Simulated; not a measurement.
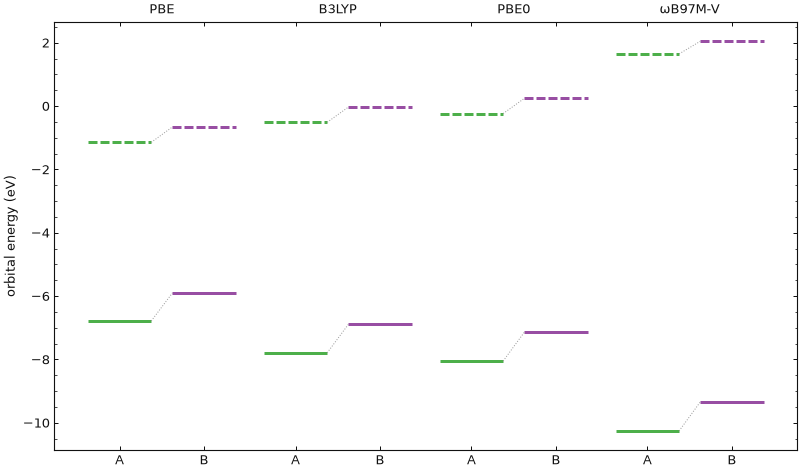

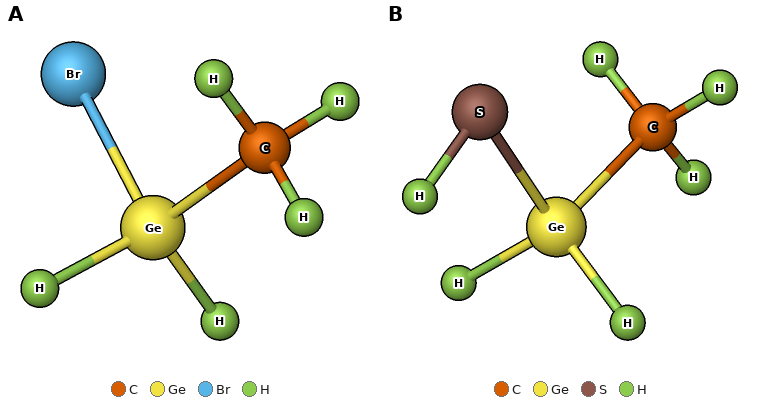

One change: A, CH₅BrGe (SMILES [CH3][GeH2][Br]), becomes B, CH₆GeS (SMILES [CH3][GeH2][SH]). Br on Ge is replaced by SH. HOMO (solid) and LUMO (dashed) computed in def2-TZVPP at PBE0-D4/def2-TZVP geometries, both minima by their frequencies, gas phase. Empty levels above zero depend strongly on the basis.

What does the change do to HOMO and LUMO?

Answer. PBE: the HOMO rises by 0.88 eV, the LUMO rises by 0.48 eV, and the separation goes from 5.64 to 5.24 eV. B3LYP: the HOMO rises by 0.90 eV, the LUMO rises by 0.48 eV, and the separation goes from 7.28 to 6.86 eV. PBE0: the HOMO rises by 0.91 eV, the LUMO rises by 0.48 eV, and the separation goes from 7.81 to 7.38 eV. ωB97M-V: the HOMO rises by 0.91 eV, the LUMO rises by 0.40 eV, and the separation goes from 11.90 to 11.39 eV.

Do the functionals agree on the effect?

Answer. They agree on the direction for both levels; the HOMO shift lies between 0.88 and 0.91 eV and the LUMO shift between 0.40 and 0.48 eV, while the separations themselves differ by up to 6.3 eV between functionals.
